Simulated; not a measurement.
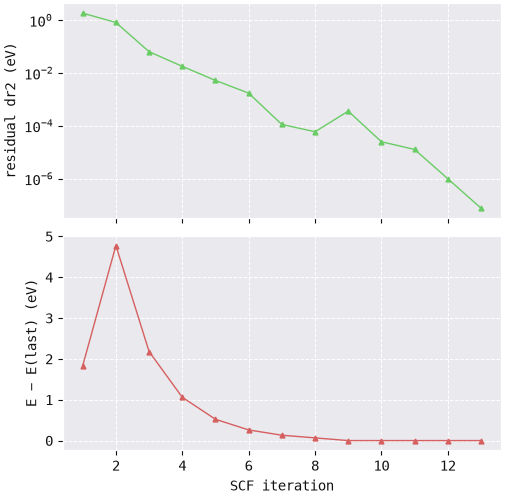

The plot shows the SCF iterations of a calculation: density residual dr2, Harris–Foulkes energy less its last value.

The run: GdTl₃ (Pm-3m, 4 atoms in the cell), by DFT LDA+U, scalar-relativistic, plane waves, PAW; cutoff 420 eV, 6×6×6 k-mesh, Gaussian smearing of 0.05 eV, non-collinear spins, U = 6 eV on Gd f.

**How did this run end?**

It did not finish: the time limit cut it off after 13 iterations. The residual is still falling at the last step (down to 8 × 10⁻⁸). The program keeps the magnetisation out of the quasi-Newton mixer until iteration 7 and then restarts the mixer with it.

The LDA+U single point behind this was stopped at its time limit after 5.7 min of wall time on 4 threads of Arm Neoverse V1. Shared host; development build.
